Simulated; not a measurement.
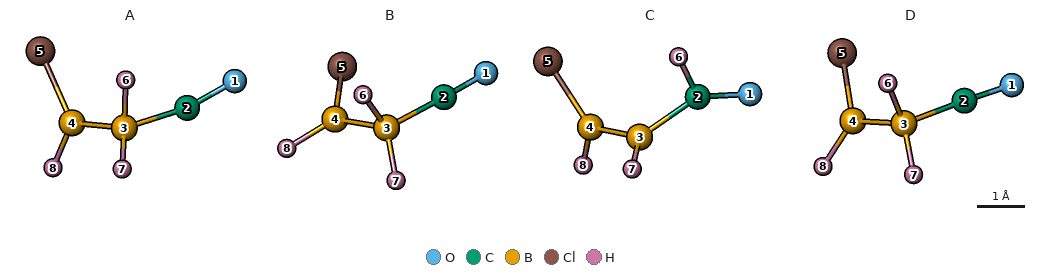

4 geometries from one relaxation of CH$_{3}$B$_{2}$ClO, in shuffled order. A ball-and-stick model, seen at a tilt.

The run was meant to prepare an end point of a later path (torsion) calculation, from a guessed geometry; whether the relaxed structure still is that end point isn't judged here.

Theory: RKS LDA/def2-SVP. Settings: no spin polarisation; force threshold 0.015 eV/Å; at most 40 steps.

### Put them in the order of the run, from the start to the converged end.

C, A, D, B. They are steps 0, 7, 12, 24, at +1.492 eV, +0.486 eV, +0.093 eV relative to the last. The largest moves after the best rigid fit, 1.52 Å, are those of Cl5 and H6. By element the largest moves are H 1.52 Å, Cl 1.50 Å, O 0.58 Å, B 0.33 Å, C 0.32 Å. Near-neighbour distances that change, for instance: C2–H6 1.141 → 2.197 Å, B3–H6 2.042 → 1.236 Å, B3–H7 1.168 → 1.225 Å, O1–C2 1.199 → 1.145 Å. New bonds form: B3–H6 (2.04 → 1.24 Å). Bonds break: C2–H6 (1.14 → 2.20 Å). Among the angles between lasting bonds that change: O1–C2–B3 142.6° → 174.1°, C2–B3–B4 118.7° → 106.0°, B4–B3–H7 125.9° → 117.0°. After 23 accepted moves (24 points after the start) the energy has fallen by 1.492 eV. Largest force component: 1.1 eV/Å at the start, 0.006 eV/Å at the end. The line search rejected the trial step at point 20 of the run, counted from 0. Cost: 80 s on 1 thread of Arm Neoverse N1 (shared host), peak memory 0.14 GiB.
